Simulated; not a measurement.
# Ligand exchange: In(CH3)3 + C4H4O2 → In(CH3)2(OH) + C5H6O

Gas-phase species: In(CH3)3 (trimethylindium (TMIn)), singlet; C4H4O2 (3-butynoic acid) `C#CCC(=O)O`, singlet; In(CH3)2(OH), singlet; C5H6O (4-pentyne-2-one) `C#CCC(C)=O`, singlet. The partners trade CH3 for OH: In–CH3 and C–OH bonds give way to In–OH and C–CH3.

Shapes, held fixed at every level: PBE0-D4/def2-TZVP. Flexible molecules stand in one conformer, not always the lowest. Programs: an electronic-structure code. Electronic energies: no zero-point or thermal term.

```json
{"level": "SPW92/def2-TZVPP", "kind": "LDA", "ΔE (kJ/mol)": "-17.0", "less CCSD(T)/def2-TZVPP": "+10.5"}
{"level": "r2SCAN-D4/def2-TZVPP", "kind": "meta-GGA", "ΔE (kJ/mol)": "-28.1", "less CCSD(T)/def2-TZVPP": "-0.6"}
{"level": "wB97X-V/def2-TZVPP", "kind": "range-separated hybrid", "ΔE (kJ/mol)": "-27.3", "less CCSD(T)/def2-TZVPP": "+0.2"}
{"level": "MP2/def2-SVP", "kind": "perturbation theory", "ΔE (kJ/mol)": "-18.1", "less CCSD(T)/def2-TZVPP": "+9.4"}
{"level": "CCSD(T)/def2-SVP", "kind": "coupled cluster or CI", "ΔE (kJ/mol)": "-16.5", "less CCSD(T)/def2-TZVPP": "+11.0"}
{"level": "CCSD/def2-SVP", "kind": "coupled cluster or CI", "ΔE (kJ/mol)": "-16.6", "less CCSD(T)/def2-TZVPP": "+10.9"}
{"level": "CCSD/def2-TZVPP", "kind": "coupled cluster or CI", "ΔE (kJ/mol)": "-27.2", "less CCSD(T)/def2-TZVPP": "+0.3"}
{"level": "CCSD(T)/def2-TZVPP", "kind": "coupled cluster or CI", "ΔE (kJ/mol)": "-27.5", "less CCSD(T)/def2-TZVPP": "0.0"}
```

The highest level, CCSD(T)/def2-TZVPP, gives ΔE = -27.5 kJ/mol; the levels span -28.1 to -16.5. The column of differences is taken from that level and isn't an error. No measured value is set beside it here. For atoms past krypton def2 sets carry core potentials with scalar relativity. Outer-core shells of In are correlated, in sets that cover them unevenly.

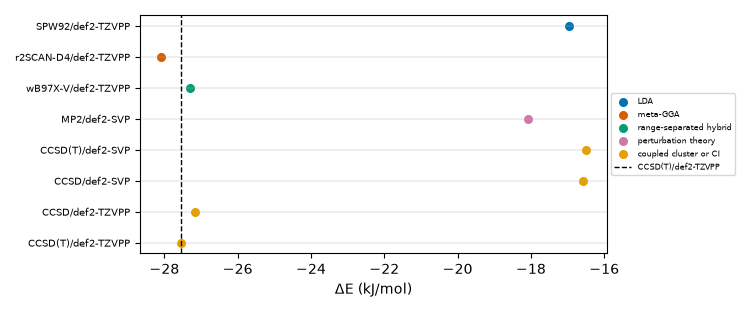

The values of the table, level by level.

Time and hardware: 22 timed runs behind this (inputs of 10 to 13 atoms) took 0.75 s to 6.6 min of wall time each (median 4.9 s), on 4 threads of Intel Xeon 6975P-C (where recorded). Among them: r2SCAN-D4/def2-TZVPP single point (4 runs, 10 to 13 atoms), 2.4 to 8 s each; CCSD(T)/def2-SVP single point (4 runs, 10 to 13 atoms), 2.8 to 13 s each; CCSD(T)/def2-TZVPP single point (4 runs, 10 to 13 atoms), 42 s to 6.6 min each; PBE0-D4/def2-TZVP vibrational analysis (2 runs, 10 to 12 atoms), 97 s to 1.9 min each. This isn't a like-for-like benchmark. Some hosts were shared with other jobs. The program was a development build.
